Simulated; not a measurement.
Below: the electronic bands of Ge wire along [100], 25 atoms a period, H-terminated.

Method: DFT PBE, plane waves, PAW; bands of a perfect wire; PAW set soft_1. Run with cutoff 420 eV, 1×1×14 k-mesh, Fermi-Dirac occupations, smearing width 0.05 eV, PAW set soft 1. The program's warnings: k point list ram cut and xc potential rough in thin density.

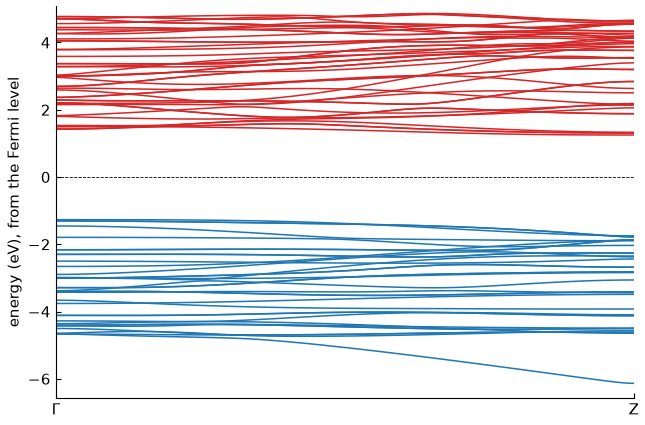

Electronic bands along the path; lines of filled and empty bands in two colours.

Q: Describe the result.

The path shows an indirect gap of 2.52 eV (valence top at Γ, conduction bottom at Z). The least direct gap is 2.69 eV. The 370 valence electrons fill 185 bands exactly, which allows a gap.

Electronic bands along the path, in eV, zero at the Fermi level; v1 is the highest filled band, c1 the lowest empty one:

```csv
point,v4,v3,v2,v1,c1,c2,c3,c4
Γ,-1.46,-1.31,-1.31,-1.27,1.42,1.43,1.50,1.50
Z,-1.87,-1.78,-1.78,-1.75,1.25,1.31,1.31,1.33
```

Run time: 35 min on 4 threads of Arm Neoverse V1, shared host (SCF, bands and DOS, PBE, Ge5H4, 45 atoms, k-mesh 1×1×14, cutoff 420 eV).

[Logs are printed without paths, hosts, clocks, repeated set-up lines and the standing remarks that a program may print on its own settings, such as how far it seeks lower states.]

[Hosts, paths, dates, database ids (printed as entryN), source tags and the programs' standing remarks are cut or masked in the printed files.]
